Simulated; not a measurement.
**Run report: Ge2Si13, geometry relaxation (part 1 of 2)**

Ge2Si13 (15 atoms in the cell), computed with DFT PBE, scalar-relativistic, plane waves, PAW, no spin polarisation.

The structure was built on a prototype by a generator; it need not be a known phase. It belongs to a series of runs on one base structure; here: 1 of 14 Si atoms taken out at random, relaxed further on a centred mesh.

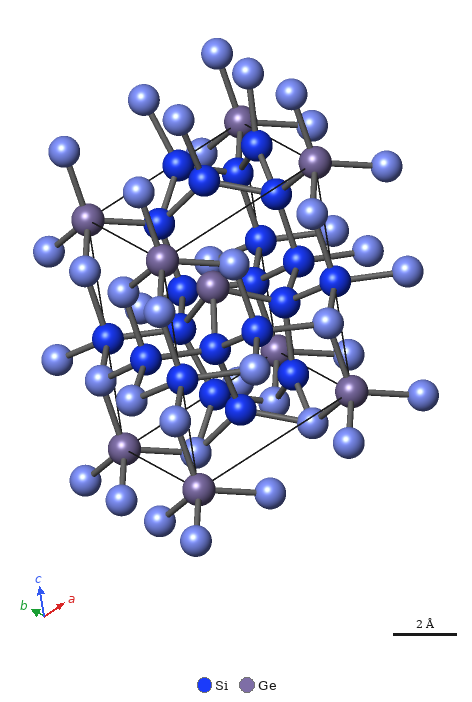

Fig. 1: The starting structure (ball-and-stick view of the reduced cell, seen slightly off an axis; neighbours outside the cell are drawn fainter). Near neighbours in the crystal (not all of them lie inside the picture): Si has 1 Ge at 2.38 to 2.48 Å and 3 Si at 2.33 to 2.39 Å; Si has 3 Si at 2.33 to 2.39 Å; Si has 4 Si at 2.35 to 2.38 Å; Ge has 4 Si at 2.38 to 2.41 Å; Ge has 3 Si at 2.45 to 2.48 Å.

## The input
```yaml
crystal:
  lattice:
    - [-5.4867536639, 5.4892317555, 0.1123804318]
    - [0.0664030794, 5.4432544031, -5.4176716053]
    - [-5.4418512861, -0.067478054, -5.41874658]
  atoms:
    - { symbol: Si, position: [0.6123783024, 0.616084047, 0.157531236] }
    - { symbol: Si, position: [0.1600200284, 0.1076277694, 0.6217056578] }
    - { symbol: Si, position: [0.9765836687, 0.4541678485, 0.108730709] }
    - { symbol: Si, position: [0.5276398744, 0.9862725388, 0.496102685] }
    - { symbol: Si, position: [0.9824832506, 0.4541631729, 0.4536897752] }
    - { symbol: Si, position: [0.5277057777, 0.9863002035, 0.9862936376] }
    - { symbol: Si, position: [0.5275120582, 0.4961165533, 0.9861627314] }
    - { symbol: Si, position: [0.9767230558, 0.1091623089, 0.453923733] }
    - { symbol: Si, position: [0.6209804219, 0.6130049761, 0.6130306871] }
    - { symbol: Si, position: [0.1592581702, 0.1082514679, 0.1080984108] }
    - { symbol: Si, position: [0.6127244465, 0.1572569039, 0.6161696268] }
    - { symbol: Si, position: [0.1598723599, 0.6219891164, 0.1070490514] }
    - { symbol: Si, position: [0.6270614917, 0.1243585463, 0.1244488912] }
    - { symbol: Ge, position: [0.0020664536, 0.9973199397, 0.9969529406] }
    - { symbol: Ge, position: [0.3979696817, 0.5357232104, 0.5362518624] }
  symmetry: { detect: false }
basis:
  ecutwfc: 420
kpoints:
  mp_grid: { grid: [3, 3, 3] }
hamiltonian:
  xc: pbe
scf:
  occupations: { method: gaussian, width: 0.1 }
  lower_state_search: "off"
output:
  forces: true
  stress: true
  eigenvalues: true
relax:
  adjacent_minimum: "off"
  f_tol: 0.04
  max_steps: 25
  cell: { stress_tol: 0.3 }
```

Hardware: 4 threads of Arm Neoverse V2, 24 GiB of memory available, shared host.

Run as:
```bash
dft run input.yaml --threads 4 --pin off --max-ram 9216MiB --backend cpu --events-out ev --progress --plain --runs-dir out
```

## The program's output
```
Engine: dft, aarch64-unknown-linux-gnu
Pseudopotentials: kind: paw
Pseudopotential: Si, paw, valence charge 4, recommended cutoff 420 eV (normal), Si.paw
Pseudopotential: Ge, paw, valence charge 14, recommended cutoff 420 eV (normal), Ge.paw
Functional definition: PBE
  parameter kappa = 0.804
  parameter beta = 0.06672455060314922
  exchange = pbe_x(kappa = kappa, mu = beta*pi^2/3)
  correlation = pbe_c(beta = beta)
Crystal: 15 atoms, lattice volume = 330.979 Å³
Basis set: ecut = 420 eV, 6451 PW (Γ), exchange–correlation on 108×108×108 points (8 copies of the dense FFT grid, shifted against one another)
Bands: 55, of which v1, the nominal top of the filled ones, is band 40 counted from 1 (39 counted from 0)
Symmetry: 1 space group operations
k-points: 14 of 27 (time reversal used)
Non-local potential: Si, projectors of the file, l = 0: 2, l = 1: 2, l = 2: 2
Non-local potential: Ge, projectors of the file, l = 0: 2, l = 1: 2, l = 2: 3, l = 3: 1
PAW form: soft (Blöchl's): semilocal exchange-correlation on the pseudo side does not see the compensation charge
PAW one-centre angular grid: Si, 110 points (default); XC on 64 Gauss nodes
PAW one-centre angular grid: Ge, 590 points (default); XC on 64 Gauss nodes
Initial density: superposition of atomic densities (neutral atoms: chi_scale 0, normalization atom), corrected by the library's trained network
Initial wavefunctions: pseudopotential atomic-orbital guess
Functional: x = pbe(κ = 0.804, μ = 0.2195149727645171), c = pbe(β = 0.06672455060314922)
SCF iter   1: F=—  HF=-16852.792019 eV  |F-HF|=—  |Δ(HF+E_count)|=         —  Δρ=2.68e-3  dr2=6.38e-2  ethr=1.77e-3  ⟨swp⟩=7.1  Hψ=3621  notcnv=0
preconditioner: auto → Resta (q_TF=auto, 2.153 Å⁻¹)  ε∞=5.3  [insulator: Δε(μ)=0.974 eV  Ē_g=7.654 eV  σ=0.100 eV  W_gap=1.00  n_scr=58 (ndim 8)  ℏωp=15.8 eV  f_vac=0.012  D(μ)=0.00/eV (n_scr^D=0)  ε∞_Penn≈5.3]
SCF iter   2: F=—  HF=-16852.782975 eV  |F-HF|=—  |Δ(HF+E_count)|=   9.04e-3  Δρ=1.47e-3  dr2=1.71e-2  ethr=7.98e-5  ⟨swp⟩=2.7  Hψ=1387  notcnv=0
SCF iter   3: F=—  HF=-16852.781463 eV  |F-HF|=—  |Δ(HF+E_count)|=   1.51e-3  Δρ=6.15e-4  dr2=1.76e-3  ethr=2.14e-5  ⟨swp⟩=2.4  Hψ=1170  notcnv=0
SCF iter   4: F=—  HF=-16852.780836 eV  |F-HF|=—  |Δ(HF+E_count)|=   6.27e-4  Δρ=2.26e-4  dr2=3.07e-4  ethr=2.20e-6  ⟨swp⟩=2.0  Hψ=1189  notcnv=0
SCF iter   5: F=—  HF=-16852.781022 eV  |F-HF|=—  |Δ(HF+E_count)|=   1.86e-4  Δρ=7.84e-5  dr2=5.66e-5  ethr=3.84e-7  ⟨swp⟩=2.0  Hψ=857  notcnv=0
SCF iter   6: F=—  HF=-16852.781078 eV  |F-HF|=—  |Δ(HF+E_count)|=   5.61e-5  Δρ=3.00e-5  dr2=6.73e-6  ethr=7.07e-8  ⟨swp⟩=2.0  Hψ=1023  notcnv=0
SCF iter   7: F=—  HF=-16852.781090 eV  |F-HF|=—  |Δ(HF+E_count)|=   1.15e-5  Δρ=1.03e-5  dr2=5.78e-7  ethr=8.41e-9  ⟨swp⟩=2.0  Hψ=1189  notcnv=0
SCF iter   8: F=—  HF=-16852.781091 eV  |F-HF|=—  |Δ(HF+E_count)|=   9.13e-7  Δρ=6.01e-6  dr2=1.51e-7  ethr=1.25e-10  ⟨swp⟩=11.6  Hψ=4218  notcnv=0
SCF iter   9: F=-16852.781091 eV  HF=-16852.781091 eV  |F-HF|=1.96e-8  |Δ(HF+E_count)|=   2.64e-8  Δρ=2.28e-6  dr2=2.67e-8  ethr=1.25e-10  ⟨swp⟩=4.4  Hψ=2595  notcnv=0
SCF 1 converged in 9 iterations: F = -16852.781091 eV  dr2 = 2.67e-8
  greatest PAW one-centre occupation: 0.998 electrons in one spin orbital (limit 2), on the Ge atom at site 14 (counted from 0), in its partial waves of l = 2
relax step   1: F+E_penalty+E_count = -16852.78109070 eV  Δ(F+E_penalty+E_count) = +0.000e0 eV  max|allowed force component| = 1.306e-1 eV/Å  Δτ_max = 0.0000 Å  P = +0.141 GPa  Ω = 330.979 Å³  (9 SCF iters, dr2 threshold 1.00e-7 eV, accepted)
Crystal: 15 atoms, lattice volume = 332.117 Å³
Basis set: ecut = 420 eV, 6449 PW (Γ), exchange–correlation on 108×108×108 points (8 copies of the dense FFT grid, shifted against one another)
Initial density: handed on by an earlier stage of this run
Initial wavefunctions: those handed on with the density
iter 1 solved again at ethr=1.71e-5 eV; its pass at ethr=3.10e-3 eV (dr2=1.37e-2 eV) is discarded
SCF iter   1: F=—  HF=-16852.809411 eV  |F-HF|=—  |Δ(HF+E_count)|=         —  Δρ=1.99e-3  dr2=1.43e-2  ethr=1.71e-5  ⟨swp⟩=1.1  Hψ=3884  notcnv=0
preconditioner: auto → Resta (q_TF=auto, 2.152 Å⁻¹)  ε∞=5.3  [insulator: Δε(μ)=0.897 eV  Ē_g=7.643 eV  σ=0.100 eV  W_gap=1.00  n_scr=58 (ndim 8)  ℏωp=15.8 eV  f_vac=0.016  D(μ)=0.00/eV (n_scr^D=0)  ε∞_Penn≈5.3]
SCF iter   2: F=—  HF=-16852.806873 eV  |F-HF|=—  |Δ(HF+E_count)|=   2.54e-3  Δρ=1.13e-3  dr2=4.50e-3  ethr=1.71e-5  ⟨swp⟩=1.0  Hψ=770  notcnv=0
SCF iter   3: F=—  HF=-16852.805964 eV  |F-HF|=—  |Δ(HF+E_count)|=   9.09e-4  Δρ=1.29e-4  dr2=5.96e-5  ethr=5.63e-6  ⟨swp⟩=2.9  Hψ=1271  notcnv=0
SCF iter   4: F=—  HF=-16852.805960 eV  |F-HF|=—  |Δ(HF+E_count)|=   4.00e-6  Δρ=6.33e-5  dr2=1.47e-5  ethr=7.45e-8  ⟨swp⟩=2.0  Hψ=1330  notcnv=0
SCF iter   5: F=—  HF=-16852.805957 eV  |F-HF|=—  |Δ(HF+E_count)|=   3.15e-6  Δρ=2.00e-5  dr2=2.85e-6  ethr=1.84e-8  ⟨swp⟩=2.0  Hψ=1325  notcnv=0
SCF iter   6: F=-16852.805959 eV  HF=-16852.805958 eV  |F-HF|=4.70e-7  |Δ(HF+E_count)|=   1.62e-6  Δρ=6.90e-6  dr2=4.01e-7  ethr=1.88e-9  ⟨swp⟩=7.6  Hψ=3383  notcnv=0
SCF 2 converged in 6 iterations: F = -16852.805959 eV  dr2 = 4.01e-7
relax step   2: F+E_penalty+E_count = -16852.80595884 eV  Δ(F+E_penalty+E_count) = -2.487e-2 eV  max|allowed force component| = 9.170e-2 eV/Å  Δτ_max = 0.0378 Å  P = -0.026 GPa  Ω = 332.117 Å³  energy of the carried Pulay correction = -1.451e-4 eV  (6 SCF iters, dr2 threshold 1.50e-6 eV, accepted)
Crystal: 15 atoms, lattice volume = 331.764 Å³
Basis set: ecut = 420 eV, 6441 PW (Γ), exchange–correlation on 108×108×108 points (8 copies of the dense FFT grid, shifted against one another)
iter 1 solved again at ethr=1.13e-6 eV; its pass at ethr=3.10e-3 eV (dr2=9.04e-4 eV) is discarded
SCF iter   1: F=—  HF=-16852.813106 eV  |F-HF|=—  |Δ(HF+E_count)|=         —  Δρ=5.71e-4  dr2=1.14e-3  ethr=1.13e-6  ⟨swp⟩=3.0  Hψ=3674  notcnv=0
preconditioner: auto → Resta (q_TF=auto, 2.152 Å⁻¹)  ε∞=5.3  [insulator: Δε(μ)=0.924 eV  Ē_g=7.645 eV  σ=0.100 eV  W_gap=1.00  n_scr=58 (ndim 8)  ℏωp=15.8 eV  f_vac=0.015  D(μ)=0.00/eV (n_scr^D=0)  ε∞_Penn≈5.3]
SCF iter   2: F=—  HF=-16852.812933 eV  |F-HF|=—  |Δ(HF+E_count)|=   1.73e-4  Δρ=3.23e-4  dr2=3.45e-4  ethr=1.13e-6  ⟨swp⟩=1.4  Hψ=800  notcnv=0
SCF iter   3: F=—  HF=-16852.812854 eV  |F-HF|=—  |Δ(HF+E_count)|=   7.97e-5  Δρ=3.99e-5  dr2=6.58e-6  ethr=4.31e-7  ⟨swp⟩=2.4  Hψ=1155  notcnv=0
SCF iter   4: F=—  HF=-16852.812853 eV  |F-HF|=—  |Δ(HF+E_count)|=   2.42e-7  Δρ=1.95e-5  dr2=1.47e-6  ethr=6.57e-10  ⟨swp⟩=9.4  Hψ=3881  notcnv=0
SCF iter   5: F=-16852.812853 eV  HF=-16852.812853 eV  |F-HF|=1.55e-7  |Δ(HF+E_count)|=   1.94e-7  Δρ=6.64e-6  dr2=2.35e-7  ethr=6.57e-10  ⟨swp⟩=4.3  Hψ=2504  notcnv=0
SCF 3 converged in 5 iterations: F = -16852.812853 eV  dr2 = 2.35e-7
relax step   3: F+E_penalty+E_count = -16852.81285326 eV  Δ(F+E_penalty+E_count) = -6.894e-3 eV  max|allowed force component| = 2.400e-2 eV/Å  Δτ_max = 0.0146 Å  P = -0.002 GPa  Ω = 331.764 Å³  energy of the carried Pulay correction = -1.002e-4 eV  (5 SCF iters, dr2 threshold 5.26e-7 eV, accepted)
Initial wavefunctions: pseudopotential atomic-orbital guess (no wavefunctions were taken with the density)
iter 1 solved again at ethr=8.27e-7 eV; its pass at ethr=3.10e-3 eV (dr2=6.62e-4 eV) is discarded
SCF iter   1: F=—  HF=-16852.809316 eV  |F-HF|=—  |Δ(HF+E_count)|=         —  Δρ=2.10e-4  dr2=3.91e-6  ethr=8.27e-7  ⟨swp⟩=3.2  Hψ=5357  notcnv=0
preconditioner: auto → Resta (q_TF=auto, 2.152 Å⁻¹)  ε∞=5.3  [insulator: Δε(μ)=0.928 eV  Ē_g=7.645 eV  σ=0.100 eV  W_gap=1.00  n_scr=58 (ndim 8)  ℏωp=15.8 eV  f_vac=0.015  D(μ)=0.00/eV (n_scr^D=0)  ε∞_Penn≈5.3]
SCF iter   2: F=—  HF=-16852.812077 eV  |F-HF|=—  |Δ(HF+E_count)|=   2.76e-3  Δρ=1.06e-4  dr2=9.02e-7  ethr=4.88e-9  ⟨swp⟩=2.2  Hψ=1269  notcnv=0
SCF iter   3: F=—  HF=-16852.813023 eV  |F-HF|=—  |Δ(HF+E_count)|=   9.45e-4  Δρ=6.63e-6  dr2=2.05e-8  ethr=1.13e-9  ⟨swp⟩=2.0  Hψ=1185  notcnv=0
SCF iter   4: F=-16852.813026 eV  HF=-16852.813026 eV  |F-HF|=6.03e-9  |Δ(HF+E_count)|=   3.38e-6  Δρ=1.01e-6  dr2=5.12e-9  ethr=6.75e-12  ⟨swp⟩=8.4  Hψ=3513  notcnv=0
SCF 4 converged in 4 iterations: F = -16852.813026 eV  dr2 = 5.12e-9
relax step   4: F+E_penalty+E_count = -16852.81302609 eV  Δ(F+E_penalty+E_count) = -1.728e-4 eV  max|allowed force component| = 2.397e-2 eV/Å  Δτ_max = 0.0000 Å  P = -0.001 GPa  Ω = 331.764 Å³  stress off target by 5.09e-2 GPa  SCF on the basis re-selected at this cell (its energy is not comparable with the rows above)  (4 SCF iters)
```

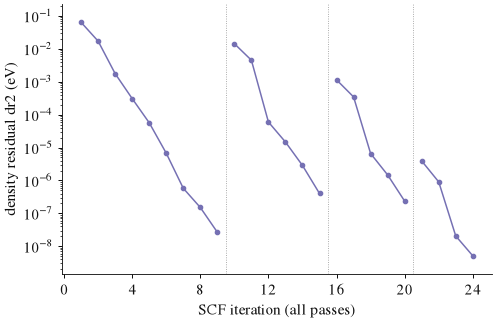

Fig. 2: Convergence of the self-consistent field: density residual dr2 against the SCF iteration. The dotted lines part the SCF passes of the relaxation: geometry steps, rejected trials and re-solves on a re-selected basis. The passes take 9, 6, 5 and 4 iterations.

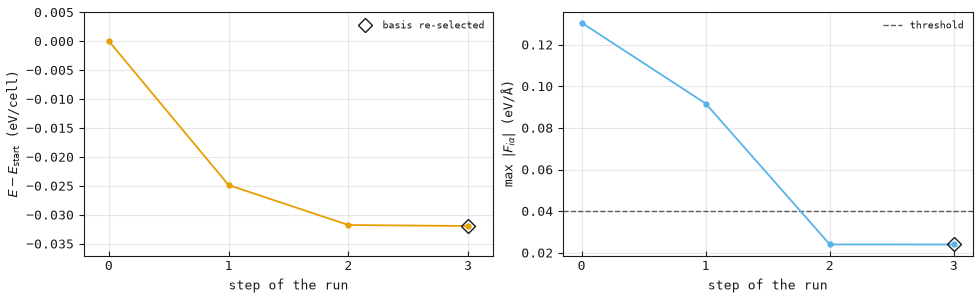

Fig. 3: Progress of the relaxation, step by step (the first geometry is step 0 here and step 1 in the log).

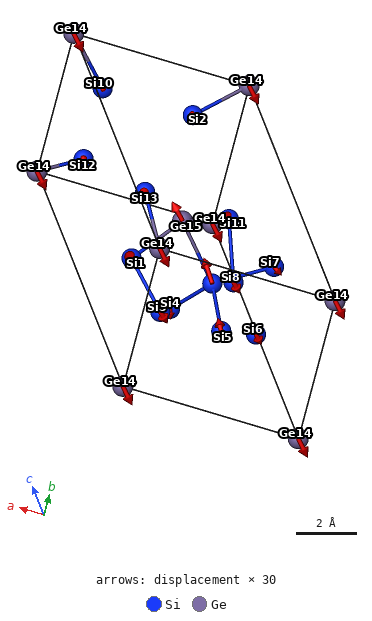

Fig. 4: The starting structure with the displacements (without the part carried along by the change of the cell) as red arrows, magnified 30 times (ball-and-stick view of the reduced cell, seen at an oblique angle). The energy falls by 31.8 meV per cell of the calculation in 2 geometry steps. Largest force component: 0.13 eV/Å at the start, 0.024 eV/Å at the end. The pressure goes from 0.14 to 0.00 GPa. The atom that moves furthest relative to the cell is Si9 (0.034 Å). Largest moves by element: Si 0.034 Å, Ge 0.026 Å. Cell: a = b 7.680 → 7.741 Å (+0.8 %), c 7.762 → 7.800 Å (+0.5 %), α 61.0° → 60.2°, β 61.0° → 60.2°, γ 61.0° → 60.0°. Volume +0.2 %. Among the contacts that change: Si9–Ge15 2.454 → 2.481 Å, Si10–Ge14 2.380 → 2.392 Å, Si6–Si13 2.350 → 2.359 Å, Si2–Si5 2.341 → 2.334 Å. The space group stays Cm (No. 8). A last SCF at the same geometry on a re-selected plane-wave basis shifts the energy by −0.2 meV per cell of the calculation. (Atoms are counted from 1 in the order of the input.)

```
basis re-selected at this cell: Δ(F+E_penalty+E_count) = -1.728e-4 eV, ΔP = +0.001 GPa vs the last step (what re-selecting the basis moved, of the pressure what is left beyond the Pulay correction that the steps carried, after the strain that the cell walked since its last selection, with what the two solves' SCF thresholds leave and, on support functions, any second-order correction that the steps lacked; it is no measure of the basis error at this ecutwfc). This SCF's stress stands 5.09e-2 GPa from its target on what of the cell is left free (relax.cell.stress_tol is 3.00e-1 GPa) and its largest allowed force component is 2.40e-2 eV/Å (relax.f_tol is 4.00e-2 eV/Å): within both
SCF converged after 4 iterations
Free energy (F): -16852.813026 eV
Harris-Foulkes:  -16852.813026 eV  (|F-HF|=6.03e-9)
Internal energy: -16852.813026 eV  (E = F + TS)
E sigma→0 (E₀):  -16852.813026 eV
Fermi energy:    5.757355 eV
```

Run time: the PBE cell relaxation behind this (15 atoms in its input) took 34 s of wall time on 4 threads of Arm Neoverse V2. The machine was shared, so the time is rough. The program was a development build.
